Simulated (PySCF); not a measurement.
System: C$_{4}$H$_{3}$BrO.

```xyz
9

Br    2.8211   -0.1196    0.9704
C     1.0700   -0.0718    0.3740
C     0.3446    0.9157   -0.2254
C    -0.9491    0.3461   -0.4467
C    -0.8928   -0.9264    0.0352
O     0.3375   -1.1850    0.5360
H     0.6926    1.9146   -0.4739
H    -1.8094    0.8277   -0.9066
H    -1.6106   -1.7398    0.0933
```

Geometry: PBE0-D3(BJ)/def2-SVP.

All numbers below come from PySCF, PBE0/pcJ-2 Br:dyall-v3z, SCF density, gas phase, X2C.

Predict the electron density and electron localisation function between the atoms.

C–O (1.34 Å): the density is about 2.5 e/Å³ at the midpoint; the ELF peaks at about 0.90 between the atoms, as expected for a polar covalent bond.
C–C (1.36 Å): the density is about 2.3 e/Å³ at the midpoint; the ELF peaks at about 0.95 between the atoms: localised, covalent bonding.
C–Br (1.85 Å): the density is about 1.2 e/Å³ at the midpoint; the ELF peaks at about 0.90 between the atoms; a covalent bond.
C–H (1.09 Å): ρ is about 2.1 e/Å³ halfway; the ELF climbs to about 1 towards the hydrogen, as it does in any bond to H; a covalent bond by its length.

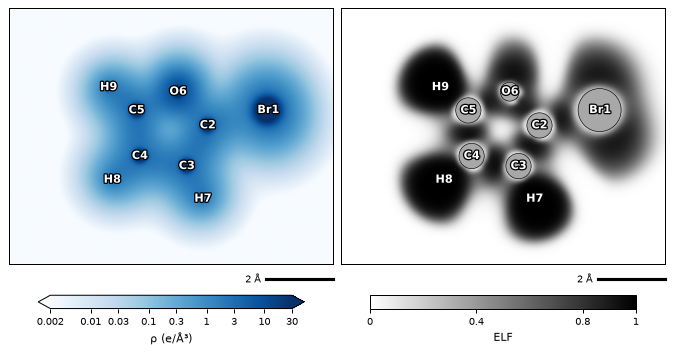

Computed electron density and electron localisation function on the molecular plane, in this order. Grey discs cover the atomic cores in the ELF map. 

Run time: the PBE0/pcJ-2 Br:dyall-v3z NMR shielding run behind this (9 atoms in its input) took 4.2 min of wall time on one thread of AMD EPYC 9R14, with a peak memory of 2.3 GiB. The host was shared, so the time is rough.
